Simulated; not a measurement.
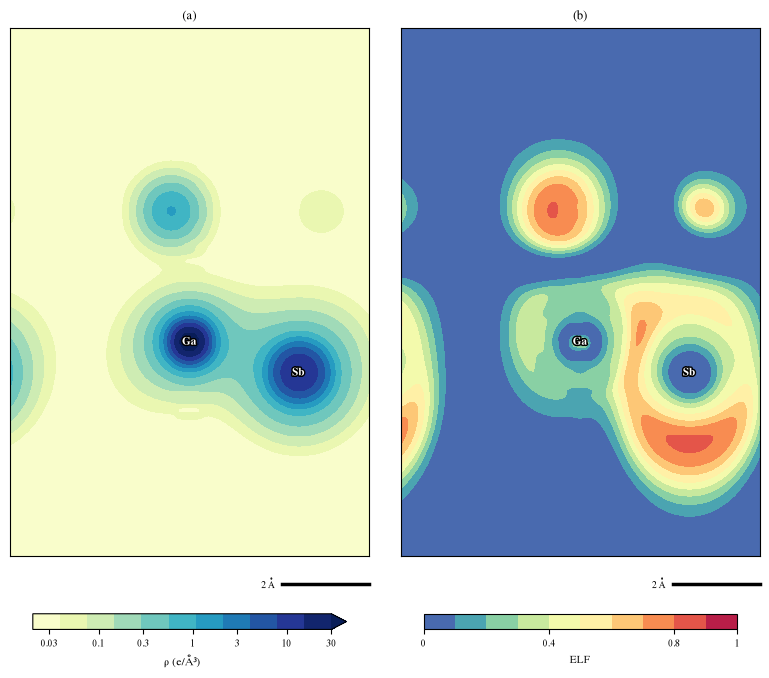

*GaSbHF (slab). (a) valence charge density (pseudo); (b) ELF on the (110) plane of the calculation cell, a cut from vacuum to vacuum.*

A point of a scan over the structure, not its minimum; not relaxed (largest force 0.4 eV/Å); PAW files of the earlier set (soft_1).

The calculation used an electronic-structure code, DFT PBE+D3(BJ), scalar-relativistic, plane waves, PAW.

Core electrons are frozen (PAW), and the valence fields are smoothed inside the atomic spheres.

Question: Describe what can be read from this map.

Answer:
- The plane passes through Ga and Sb nuclei.
- Atoms just off the plane (F, 0.7 Å away) can leave unmarked features too.
- Ga–Sb (2.61 Å): the density is about 0.44 e/Å³ at the midpoint; the ELF peaks at about 0.70 between the atoms.
- The density dies away to nearly zero in the vacuum.
- The ELF also peaks beside F, away from the bonds: lone-pair regions.

Time and hardware: the PBE+D3(BJ) single point behind this (4 atoms in its input) needed 12 s on one thread of Arm Neoverse V1, with a peak memory of 0.45 GiB. The host was shared, so the time is rough. The program was a development build.
